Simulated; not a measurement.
Geometry relaxation, with input and output: C$_{2}$H$_{6}$SSi (part 2 of 2)

C$_{2}$H$_{6}$SSi; RKS PBE0/def2-SVP. It belongs to a series of runs on one base structure; here: end point B relaxed.

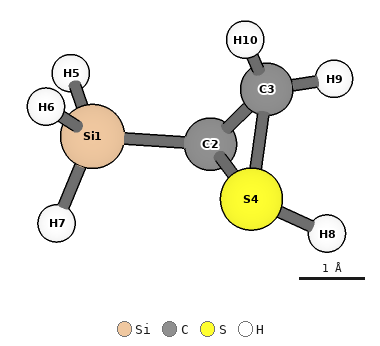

**Figure 1.** The geometry at step 6 of the log (ball-and-stick view, seen at a tilt; atoms are numbered from 1 in the order of the input).

Trajectory as extended XYZ (Å, eV, eV/Å), 11 frames, from step=1 to step=11:
```
10
Properties=species:S:1:pos:R:3:forces:R:3 step=1 energy=-20861.51860
Si   -0.9170    0.9554    0.3033   -1.0834   1.2078  -0.7956
C    -0.0615   -0.3815   -0.5853    0.3057  -0.1152  -0.5532
C     1.1995   -0.8820   -0.0249    4.8041   3.6338  -0.7596
S    -0.0470   -1.9384    0.1235   -5.1450  -2.9634   4.5212
H    -0.4664    2.3009   -0.2241    0.0870  -0.2773   0.1090
H    -0.7312    0.9785    1.7571    0.2036  -0.1398   0.7455
H    -2.3971    0.9347    0.0258    0.1318  -0.1433   0.0863
H    -0.9115   -2.9982   -0.0601    0.3181  -0.6627  -2.1197
H     2.0120   -1.1871   -0.6549    0.5924  -0.3771  -0.7781
H     1.6135   -0.4938    0.9506   -0.2143  -0.1628  -0.4559
10
Properties=species:S:1:pos:R:3:forces:R:3 step=2 energy=-20862.99873
Si   -0.9615    0.9999    0.2812   -0.2383   0.3116  -0.0940
C    -0.0638   -0.3944   -0.5191    0.4246  -0.4082  -0.0075
C     1.2298   -0.8791   -0.0057    2.4177   1.8572  -1.4546
S    -0.1145   -1.9131    0.3058   -3.4647  -1.6347   2.9206
H    -0.4406    2.3127   -0.2315   -0.0542  -0.1189  -0.0055
H    -0.7473    0.9829    1.7610   -0.0024   0.0805   0.2268
H    -2.4354    0.9177    0.0216    0.0868  -0.0074  -0.0079
H    -0.8717   -3.0215   -0.2190    1.0066   0.3288  -1.2822
H     1.9913   -1.2601   -0.6974   -0.0816  -0.2444  -0.1164
H     1.7072   -0.4567    0.9141   -0.0945  -0.1644  -0.1793
10
Properties=species:S:1:pos:R:3:forces:R:3 step=3 energy=-20863.67383
Si   -0.9660    1.0075    0.2793    0.1110  -0.0812   0.0328
C    -0.0720   -0.4241   -0.4927    0.1473   0.3016   0.1970
C     1.2426   -0.8711   -0.0282    0.1078   0.4834  -0.2554
S    -0.2076   -1.8790    0.4733   -1.2886  -1.4877  -0.1468
H    -0.4437    2.3095   -0.2363   -0.0013  -0.0010  -0.0618
H    -0.7565    0.9964    1.7719   -0.0768   0.1743   0.0718
H    -2.4338    0.9169    0.0160   -0.0008  -0.0101  -0.0056
H    -0.7751   -2.9973   -0.3364    1.1467   1.0755   0.3497
H     1.9746   -1.3131   -0.7212   -0.2352  -0.4574   0.0193
H     1.7308   -0.4574    0.8853    0.0898   0.0026  -0.2010
10
Properties=species:S:1:pos:R:3:forces:R:3 step=4 energy=-20863.92298
Si   -0.9721    1.0352    0.3003    0.1000  -0.2012   0.0172
C    -0.0908   -0.4053   -0.4589    0.2477   0.1446  -0.0307
C     1.2197   -0.8829   -0.0296   -0.1831   0.1125  -0.0345
S    -0.2645   -1.8801    0.4975   -0.4292  -1.1727  -0.5378
H    -0.4430    2.3210   -0.2480   -0.0030   0.0009  -0.0313
H    -0.7819    1.0584    1.7982   -0.0786   0.1974   0.0340
H    -2.4366    0.9242    0.0231    0.0014   0.0310   0.0224
H    -0.5945   -2.9913   -0.4091    0.6473   1.0875   0.6280
H     1.9000   -1.4328   -0.7124   -0.3169  -0.0554   0.0969
H     1.7570   -0.4580    0.8500    0.0144  -0.1444  -0.1643
10
Properties=species:S:1:pos:R:3:forces:R:3 step=5 energy=-20864.08556
Si   -0.9729    1.0375    0.3359   -0.0039   0.0372  -0.1659
C    -0.0856   -0.3862   -0.4305   -0.3546   0.3816  -0.2739
C     1.1964   -0.9090   -0.0353   -0.0736  -0.2318   0.2854
S    -0.2720   -1.9094    0.4768   -0.1202  -0.0687   0.6689
H    -0.4636    2.2946   -0.2877    0.0561   0.0645  -0.0051
H    -0.8283    1.1987    1.8305    0.0015   0.0216   0.0264
H    -2.4323    0.9281    0.0386   -0.0417  -0.0476   0.0506
H    -0.4139   -2.9106   -0.4380    0.1386  -0.1309  -0.4369
H     1.8158   -1.4816   -0.7361    0.1603  -0.0880  -0.2168
H     1.7496   -0.5736    0.8569    0.2376   0.0622   0.0673
10
Properties=species:S:1:pos:R:3:forces:R:3 step=6 energy=-20864.10544
Si   -0.9787    1.0690    0.3198   -0.0732  -0.1432   0.1341
C    -0.1260   -0.3986   -0.3906   -0.0145   0.1709  -0.0820
C     1.1518   -0.9526    0.0083    0.0129   0.0524   0.0393
S    -0.3182   -1.9590    0.4941    0.3062   0.0384  -0.2652
H    -0.4716    2.3088   -0.3518   -0.0074  -0.0761  -0.0222
H    -0.7779    1.2711    1.8044   -0.0218   0.1114   0.0291
H    -2.4562    0.9349    0.1091    0.0561   0.0301  -0.0208
H    -0.2430   -2.8692   -0.5327   -0.2125  -0.1357   0.0752
H     1.7752   -1.4782   -0.7419   -0.0323  -0.0591   0.0871
H     1.7378   -0.6378    0.8922   -0.0136   0.0109   0.0253
10
Properties=species:S:1:pos:R:3:forces:R:3 step=7 energy=-20864.12023
Si   -0.9812    1.0504    0.3379   -0.0129   0.0618  -0.0425
C    -0.1023   -0.3913   -0.4022    0.0374   0.1036   0.0588
C     1.1843   -0.9338   -0.0033   -0.0355  -0.0847  -0.0166
S    -0.2826   -1.9452    0.4827   -0.0318  -0.3341  -0.2640
H    -0.4724    2.2872   -0.3326    0.0004   0.0051  -0.0275
H    -0.8132    1.2912    1.8222    0.0051  -0.0295  -0.0035
H    -2.4513    0.9221    0.0875    0.0315  -0.0265   0.0116
H    -0.3631   -2.9031   -0.5304    0.0886   0.2748   0.2815
H     1.8105   -1.4859   -0.7320   -0.0769   0.0530   0.0350
H     1.7645   -0.6033    0.8813   -0.0060  -0.0236  -0.0329
10
Properties=species:S:1:pos:R:3:forces:R:3 step=8 energy=-20864.12886
Si   -0.9802    1.0613    0.3398   -0.0162  -0.0213  -0.0232
C    -0.1028   -0.3829   -0.3914    0.0195   0.0234   0.0115
C     1.1760   -0.9421    0.0036   -0.0182  -0.0298   0.0023
S    -0.2895   -1.9546    0.4748    0.0016  -0.0117   0.0158
H    -0.4798    2.2892   -0.3550   -0.0096   0.0005   0.0117
H    -0.8072    1.3058    1.8231    0.0048   0.0170  -0.0130
H    -2.4490    0.9116    0.0987    0.0101   0.0036   0.0092
H    -0.3288   -2.8857   -0.5380    0.0021   0.0115  -0.0128
H     1.7950   -1.4831   -0.7360    0.0007   0.0100   0.0015
H     1.7597   -0.6311    0.8914    0.0052  -0.0032  -0.0030
10
Properties=species:S:1:pos:R:3:forces:R:3 step=9 energy=-20864.12961
Si   -0.9772    1.0640    0.3375    0.0650  -0.0232  -0.0158
C    -0.0839   -0.3711   -0.3917   -0.0512  -0.0016   0.0081
C     1.1784   -0.9509    0.0231   -0.0111  -0.0065  -0.0168
S    -0.3080   -1.9533    0.4458    0.0122  -0.0119   0.0419
H    -0.5285    2.2868   -0.3923    0.0030   0.0682  -0.0171
H    -0.7621    1.3458    1.8065    0.0026   0.0071   0.0266
H    -2.4460    0.8777    0.1480   -0.0412  -0.0223  -0.0173
H    -0.3325   -2.8677   -0.5814   -0.0003  -0.0077  -0.0281
H     1.8079   -1.4873   -0.7106    0.0057   0.0049  -0.0007
H     1.7452   -0.6556    0.9262    0.0152  -0.0069   0.0193
10
Properties=species:S:1:pos:R:3:forces:R:3 step=10 energy=-20864.13033
Si   -0.9742    1.0665    0.3374    0.0028   0.0016  -0.0056
C    -0.0844   -0.3728   -0.3870   -0.0030   0.0035   0.0330
C     1.1781   -0.9548    0.0254    0.0023  -0.0041  -0.0213
S    -0.3068   -1.9590    0.4467    0.0016   0.0167  -0.0025
H    -0.5386    2.2965   -0.3934    0.0091   0.0092  -0.0156
H    -0.7599    1.3598    1.8057    0.0001  -0.0100   0.0073
H    -2.4435    0.8699    0.1467   -0.0156  -0.0080   0.0004
H    -0.3314   -2.8651   -0.5883   -0.0054  -0.0084  -0.0055
H     1.8070   -1.4873   -0.7119    0.0052   0.0004   0.0041
H     1.7469   -0.6652    0.9297    0.0029  -0.0009   0.0058
10
Properties=species:S:1:pos:R:3:forces:R:3 step=11 energy=-20864.13042
Si   -0.9750    1.0681    0.3370    0.0081   0.0185   0.0015
C    -0.0782   -0.3687   -0.3817   -0.0106   0.0004   0.0127
C     1.1829   -0.9566    0.0248   -0.0139  -0.0138   0.0175
S    -0.3078   -1.9547    0.4471    0.0195   0.0140  -0.0064
H    -0.5447    2.3006   -0.3951    0.0003  -0.0061  -0.0072
H    -0.7652    1.3644    1.8057   -0.0010  -0.0072  -0.0002
H    -2.4439    0.8611    0.1462    0.0044  -0.0046  -0.0026
H    -0.3369   -2.8585   -0.5899   -0.0084  -0.0156  -0.0068
H     1.8074   -1.4938   -0.7130    0.0015   0.0125  -0.0049
H     1.7546   -0.6735    0.9297    0.0001   0.0020  -0.0036
```

The run was set up as follows.

Input file:
```yaml
crystal:
  periodic: [false, false, false]
  atoms:
    - { symbol: Si, position_ang: [-0.917, 0.9554, 0.3033] }
    - { symbol: C, position_ang: [-0.0615, -0.3815, -0.5853] }
    - { symbol: C, position_ang: [1.1995, -0.882, -0.0249] }
    - { symbol: S, position_ang: [-0.047, -1.9384, 0.1235] }
    - { symbol: H, position_ang: [-0.4664, 2.3009, -0.2241] }
    - { symbol: H, position_ang: [-0.7312, 0.9785, 1.7571] }
    - { symbol: H, position_ang: [-2.3971, 0.9347, 0.0258] }
    - { symbol: H, position_ang: [-0.91155, -2.99824, -0.06007] }
    - { symbol: H, position_ang: [2.012, -1.1871, -0.6549] }
    - { symbol: H, position_ang: [1.6135, -0.4938, 0.9506] }
basis:
  gaussian: { orbitals: def2-SVP }
hamiltonian:
  xc: pbe0
relax:
  f_tol: 0.02
  max_steps: 50
```

Launch command:
```bash
dft run input.yaml --threads 2 --pin off --max-ram 3072MiB --backend cpu --events-out ev --progress --plain --runs-dir out
```

Results in brief:

```json
{"quantity": "outcome", "value": "converged"}
{"quantity": "total energy", "value": "−20864.1305 eV"}
{"quantity": "mean-field energy", "value": "−20864.1305 eV"}
{"quantity": "largest force (length of the vector) at the end", "value": "0.026 eV/Å"}
{"quantity": "hardware", "value": "2 threads of Intel Xeon @ 2.90GHz (Ice Lake), 16 GiB of memory available, shared host"}
{"quantity": "wall time", "value": "26 s (CPU time 50 s)"}
{"quantity": "peak memory", "value": "0.21 GiB"}
```
